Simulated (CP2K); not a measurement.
# SiHCl (SMILES [SiH]Cl) at PBE/TZV2P-MOLOPT-PBE-GTH (core potential)

What is the energy change on altering one bond length of SiHCl at PBE/TZV2P-MOLOPT-PBE-GTH (core potential)? 

The calculation is run with CP2K 2026.2.

**1. Starting point**

The species is SiHCl (3 atoms), meant as a singlet with charge 0. As SMILES, `[SiH]Cl`. The coordinates come from a PBE0-D4/def2-TZVP relaxation.

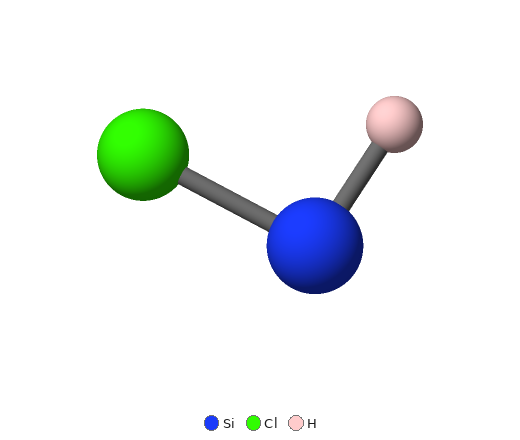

The structure, seen from a chosen angle (silicon blue, chlorine green, hydrogen pink).

**2. A single-point energy at PBE/TZV2P-MOLOPT-PBE-GTH (core potential)**

File job.inp:

```
&GLOBAL
  PROJECT job
  RUN_TYPE ENERGY
  PRINT_LEVEL MEDIUM
&END GLOBAL

&FORCE_EVAL
  METHOD QS
  &DFT
    BASIS_SET_FILE_NAME BASIS_MOLOPT_UZH
    POTENTIAL_FILE_NAME POTENTIAL_UZH
    # Quickstep
    &QS
      METHOD GPW
      EPS_DEFAULT 1.0E-10
    &END QS
    # real-space grids
    &MGRID
      CUTOFF 400
      REL_CUTOFF 50
      NGRIDS 4
    &END MGRID
    # no periodic images
    &POISSON
      PERIODIC NONE
      POISSON_SOLVER MULTIPOLE
    &END POISSON
    # SCF settings
    &SCF
      SCF_GUESS ATOMIC
      EPS_SCF 1.0E-06
      MAX_SCF 80
      ADDED_MOS 10
      &DIAGONALIZATION
        ALGORITHM STANDARD
      &END DIAGONALIZATION
      &MIXING
        METHOD BROYDEN_MIXING
        ALPHA 0.3
        NBUFFER 8
      &END MIXING
    &END SCF
    # exchange and correlation
    &XC
      &XC_FUNCTIONAL PBE
      &END XC_FUNCTIONAL
    &END XC
    # extra output
    &PRINT
      &MOMENTS
        PERIODIC F
        REFERENCE COM
        MAX_MOMENT 1
      &END MOMENTS
      &MO ON
        ENERGIES T
        OCCUPATION_NUMBERS T
        NDIGITS 6
        &EACH
          QS_SCF 0
        &END EACH
        ADD_LAST NUMERIC
      &END MO
      &HIRSHFELD OFF
      &END HIRSHFELD
    &END PRINT
  &END DFT
  # structure
  &SUBSYS
    &CELL
      ABC 9 8.5 8.2
      PERIODIC NONE
    &END CELL
    &COORD
      Si    -0.548300     0.570970    -0.233910
      Cl     1.275420     0.352820     0.736230
      H     -0.727130    -0.923790    -0.502320
    &END COORD
    &TOPOLOGY
      &CENTER_COORDINATES
      &END CENTER_COORDINATES
    &END TOPOLOGY
    &KIND Si
      BASIS_SET TZV2P-MOLOPT-PBE-GTH-q4
      POTENTIAL GTH-PBE-q4
    &END KIND
    &KIND Cl
      BASIS_SET TZV2P-MOLOPT-PBE-GTH-q7
      POTENTIAL GTH-PBE-q7
    &END KIND
    &KIND H
      BASIS_SET TZV2P-MOLOPT-PBE-GTH-q1
      POTENTIAL GTH-PBE-q1
    &END KIND
  &END SUBSYS
&END FORCE_EVAL
```

Launch:

```
$ OMP_NUM_THREADS=1 cp2k.psmp job.inp > job.out
```

What it wrote:

```text
CP2K| version string:                                       CP2K version 2026.2
[...]
 GLOBAL| Method name                                                        CP2K
[...]
 GLOBAL| Run type                                                         ENERGY
[...]
 DFT| Spin restricted Kohn-Sham (RKS) calculation                            RKS
 DFT| Multiplicity                                                             1
[...]
 DFT| Charge                                                                   0
[...]
 FUNCTIONAL| PBE:
 QS| Method:                                                                 GPW
[...]
 QS| Density cutoff [a.u.]:                                                200.0
[...]
 QS| Relative density cutoff [a.u.]:                                        25.0
[...]
                             - Atoms:                                          3
[...]
                             - Spherical basis functions:                     72
[...]
 Number of electrons:                                                         12
[...]
     1 NoMix/Diag. 0.30E+00    0.7     0.66811342       -19.3530070486 -1.94E+01
[...]
    17 Broy./Diag. 0.30E+00    0.9     0.00000067       -19.4651425134  6.00E-06
  *** SCF run converged in    17 steps ***
[...]
  Overlap energy of the core charge distribution:               0.00000000364825
  Self energy of the core charge distribution:                -45.36637703341069
  Core Hamiltonian energy:                                     10.29290729802136
  Hartree energy:                                              19.98184496442296
  Exchange-correlation energy:                                 -4.37351774610558
  Total energy:                                               -19.46514251342370
[...]
                     Mulliken Population Analysis
 #  Atom  Element  Kind  Atomic population                           Net charge
       1     Si       1          3.633878                              0.366122
       2     Cl       2          7.249575                             -0.249575
       3     H        3          1.116547                             -0.116547
 # Total charge                             12.000000                 -0.000000
[...]
  Dipole moment [Debye]
    X= -0.7193559E+00 Y= -0.2542997E+00 Z= -0.4295626E+00  Total=      0.8755943
 ENERGY| Total FORCE_EVAL ( QS ) energy [hartree]            -19.465142513423697
[...]
```

Wall time 16 s (1 thread of Arm Neoverse V2, shared host); peak memory 0.98 GiB.

**3. The distorted shape, same level**

File molecule.inp:

```
&GLOBAL
 PROJECT molecule
 RUN_TYPE ENERGY
 PRINT_LEVEL MEDIUM
&END GLOBAL

&FORCE_EVAL
 METHOD QUICKSTEP
 &DFT
  BASIS_SET_FILE_NAME BASIS_MOLOPT_UZH
  POTENTIAL_FILE_NAME POTENTIAL_UZH
  &QS
   METHOD GPW
   EPS_DEFAULT 1.0E-10
  &END QS
  &MGRID
   CUTOFF 400
   REL_CUTOFF 50
   NGRIDS 4
  &END MGRID
  &POISSON
   PERIODIC NONE
   POISSON_SOLVER MULTIPOLE
  &END POISSON
  &SCF
   SCF_GUESS ATOMIC
   EPS_SCF 1.0E-06
   MAX_SCF 150
   ADDED_MOS 3
   &DIAGONALIZATION
    ALGORITHM STANDARD
   &END DIAGONALIZATION
   &MIXING
    METHOD BROYDEN_MIXING
    ALPHA 0.4
    NBUFFER 4
   &END MIXING
  &END SCF
  &XC
   &XC_FUNCTIONAL PBE
   &END XC_FUNCTIONAL
  &END XC
  &PRINT
   &MOMENTS
    PERIODIC F
    REFERENCE COM
    MAX_MOMENT 1
   &END MOMENTS
   &MO ON
    ENERGIES T
    OCCUPATION_NUMBERS T
    NDIGITS 6
    &EACH
     QS_SCF 0
    &END EACH
    ADD_LAST NUMERIC
   &END MO
   &HIRSHFELD OFF
   &END HIRSHFELD
  &END PRINT
 &END DFT
 &SUBSYS
  &CELL
   ABC 9.5 8.5 8.5
   PERIODIC NONE
  &END CELL
  &COORD
   Si    -1.095375     0.636410    -0.524930
   Cl     1.275420     0.352820     0.736230
   H     -1.274205    -0.858350    -0.793340
  &END COORD
  &TOPOLOGY
   &CENTER_COORDINATES
   &END CENTER_COORDINATES
  &END TOPOLOGY
  &KIND Si
   BASIS_SET TZV2P-MOLOPT-PBE-GTH-q4
   POTENTIAL GTH-PBE-q4
  &END KIND
  &KIND Cl
   BASIS_SET TZV2P-MOLOPT-PBE-GTH-q7
   POTENTIAL GTH-PBE-q7
  &END KIND
  &KIND H
   BASIS_SET TZV2P-MOLOPT-PBE-GTH-q1
   POTENTIAL GTH-PBE-q1
  &END KIND
 &END SUBSYS
&END FORCE_EVAL
```

Launch:

```
$ OMP_NUM_THREADS=1 cp2k.psmp -i molecule.inp > molecule.out 2>&1
```

What it wrote:

```text
CP2K| version string:                                       CP2K version 2026.2
[...]
 GLOBAL| Method name                                                        CP2K
[...]
 GLOBAL| Run type                                                         ENERGY
[...]
 DFT| Spin restricted Kohn-Sham (RKS) calculation                            RKS
 DFT| Multiplicity                                                             1
[...]
 DFT| Charge                                                                   0
[...]
 FUNCTIONAL| PBE:
 QS| Method:                                                                 GPW
[...]
 QS| Density cutoff [a.u.]:                                                200.0
[...]
 QS| Relative density cutoff [a.u.]:                                        25.0
[...]
                             - Atoms:                                          3
[...]
                             - Spherical basis functions:                     72
[...]
 Number of electrons:                                                         12
[...]
     1 NoMix/Diag. 0.40E+00    0.8     0.67191204       -19.2305253407 -1.92E+01
[...]
    19 Broy./Diag. 0.40E+00    0.9     0.00000034       -19.4186095137  2.07E-07
  *** SCF run converged in    19 steps ***
[...]
  Overlap energy of the core charge distribution:               0.00000000316594
  Self energy of the core charge distribution:                -45.36637703341069
  Core Hamiltonian energy:                                     10.06817550283157
  Hartree energy:                                              20.15965438297881
  Exchange-correlation energy:                                 -4.28006236927506
  Total energy:                                               -19.41860951370942
[...]
                     Mulliken Population Analysis
 #  Atom  Element  Kind  Atomic population                           Net charge
       1     Si       1          3.499513                              0.500487
       2     Cl       2          7.409622                             -0.409622
       3     H        3          1.090864                             -0.090864
 # Total charge                             12.000000                 -0.000000
[...]
  Dipole moment [Debye]
    X= -0.3592645E+01 Y=  0.7747872E-01 Z= -0.1966883E+01  Total=      4.0965511
 ENERGY| Total FORCE_EVAL ( QS ) energy [hartree]            -19.418609513709420
[...]
```

Run time: 18 s. Hardware: 1 thread of Arm Neoverse V2, shared host; peak memory 0.88 GiB.

**4. Summary of results**

At PBE/TZV2P-MOLOPT-PBE-GTH (core potential):

```
                                                           quantity         value
                                          first shape: total energy  -19.46514 Eh
                                         first shape: dipole moment        0.88 D
                                           first shape: HOMO energy      -5.80 eV
                                           first shape: LUMO energy      -3.69 eV
                                         first shape: HOMO–LUMO gap       2.11 eV
                                      distorted shape: total energy  -19.41861 Eh
                                     distorted shape: dipole moment        4.10 D
                                       distorted shape: HOMO energy      -6.44 eV
                                       distorted shape: LUMO energy      -4.69 eV
                                     distorted shape: HOMO–LUMO gap       1.75 eV
energy change with the Si1–Cl2 bond stretched from 2.077 to 2.700 Å      1.266 eV
```

With the Si1–Cl2 bond stretched from 2.077 to 2.700 Å the energy rises by 1.27 eV (122 kJ/mol). The first shape isn't relaxed at this level, so the change isn't measured from a minimum.
